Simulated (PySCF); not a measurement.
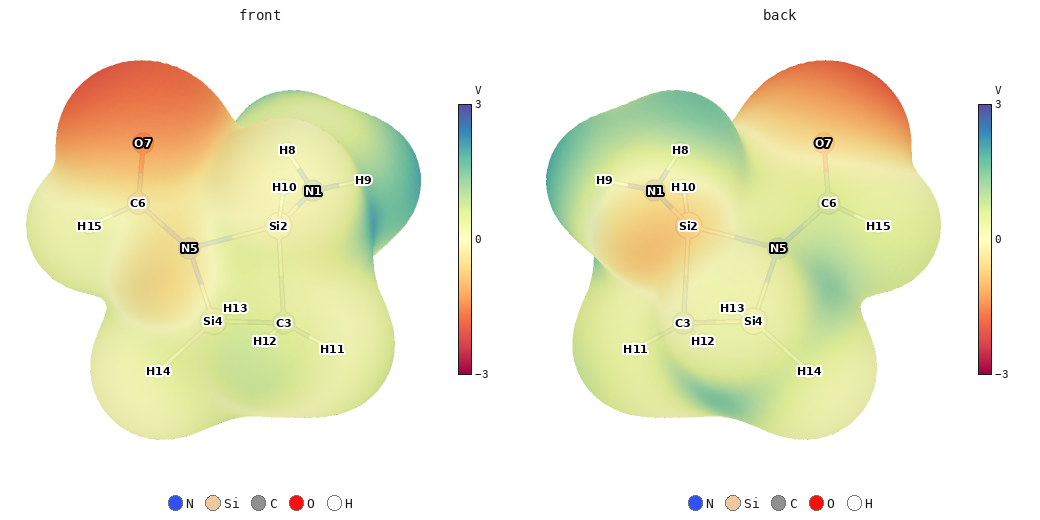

Figure. C$_{2}$H$_{8}$N$_{2}$OSi$_{2}$. The molecular electrostatic potential painted on the density surface at 0.002 e/bohr³, seen from the front and from behind; the colour scale runs from red (negative) to blue (positive).

Geometry: GFN2-xTB, coordinate held.

These are results of BP86/pcSseg-1, SCF density, gas phase, non-relativistic (PySCF), not measurements.

```xyz
15

N     1.9119   -0.0171   -0.8267
Si    0.8974    0.1708    0.5492
C    -0.0663   -1.3990    1.0519
Si   -1.1165   -1.0360   -0.5052
N    -0.7859    0.6177   -0.0083
C    -1.1233    1.8151   -0.4835
O    -0.4166    2.7972   -0.4343
H     1.9478    0.7781   -1.4480
H     2.8454   -0.3668   -0.6784
H     1.3246    1.0791    1.6067
H     0.4511   -2.3493    1.1392
H    -0.6289   -1.2279    1.9613
H    -0.5404   -1.4279   -1.7886
H    -2.5594   -1.2609   -0.4800
H    -2.1458    1.8520   -0.9150
```

Q: Which sites attract a positive test charge, and which a negative one?

A: A positive charge is drawn to the negative regions and a negative charge to the positive ones. The most negative region (about −2.0 V) lies over O7, the most positive (about +2.0 V) over Si2 and H9. O7 is a likely acceptor of a hydrogen bond.

Q: How polar is the molecule by this calculation?

A: Its dipole moment is 3.45 D.

Timing: the BP86/pcSseg-1 NMR shielding run behind this (15 atoms in its input) took 42 s (wall time) on one thread of Intel Xeon Platinum 8488C, with a peak memory of 0.64 GiB. The host was shared, so the time is rough.
